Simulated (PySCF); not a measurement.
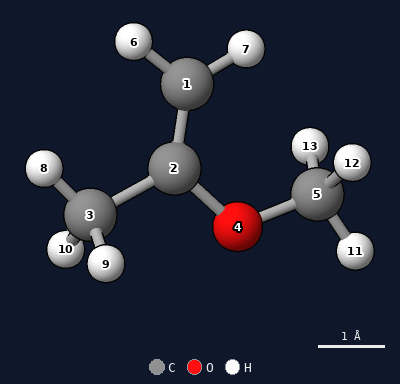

This is the input geometry for a relaxation of C₄H₈O. A ball-and-stick model, seen at a tilt.

The start comes from GFN2-xTB. Its atoms were then displaced at random by about 0.01 Å.

All numbers below come from PBE0-D3(BJ)/def2-SVP geometry optimisation, gas phase (PySCF 2.14.0, density-fitted response routines).

```xyz
13

C    -0.3690    1.3018   -0.5179
C    -0.4395    0.0061   -0.3670
C    -1.7274   -0.7834   -0.3425
O     0.6751   -0.8142   -0.2132
C     1.9194   -0.2454   -0.2191
H    -1.3026    1.8912   -0.6386
H     0.5319    1.8931   -0.5442
H    -2.5516   -0.1255   -0.4594
H    -1.7875   -1.3081    0.6314
H    -1.7019   -1.5242   -1.1211
H     2.6142   -1.0640   -0.0660
H     2.0417    0.4769    0.6199
H     2.1032    0.2788   -1.1655
```

What does the optimiser find from here?

Answer. After 7 geometry steps the energy has fallen by 16.5 kJ/mol. The atom that moves furthest after the best rigid fit is H9 (0.069 Å). Largest moves by element: H 0.069 Å, O 0.048 Å, C 0.035 Å. Near-neighbour distances that change, for instance: C2–O4 1.392 → 1.351 Å, C1–C2 1.306 → 1.343 Å, C3–H8 1.061 → 1.097 Å, O4–C5 1.368 → 1.399 Å. Among the angles between lasting bonds that change: H6–C1–H7 114.1° → 117.5°, C2–C1–H7 126.3° → 123.3°, H11–C5–H13 112.0° → 109.1°.

Step by step:

```tsv
step	E − E(0), kJ/mol
0	0.00
1	-13.33
2	-15.63
3	-16.03
4	-16.28
5	-16.37
6	-16.44
7	-16.46
```

Final geometry:

```xyz
13

C    -0.3712    1.3350   -0.5294
C    -0.4348    0.0048   -0.3596
C    -1.7023   -0.7841   -0.3283
O     0.6289   -0.8126   -0.1995
C     1.9059   -0.2421   -0.2057
H    -1.2951    1.9004   -0.6503
H     0.5666    1.8898   -0.5576
H    -2.5811   -0.1320   -0.4027
H    -1.7617   -1.3659    0.6048
H    -1.7201   -1.5065   -1.1598
H     2.6227   -1.0583   -0.0487
H     2.0221    0.5021    0.6025
H     2.1259    0.2524   -1.1690
```

After the run, drawn alike:

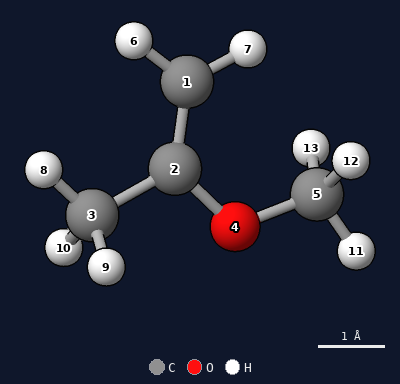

Timing: the PBE0-D3(BJ)/def2-SVP geometry optimisation behind this (13 atoms in its input) needed 69 s of wall time on one thread of Intel Xeon at 2.5 GHz, with a peak memory of 0.46 GiB. The host was shared with other jobs.
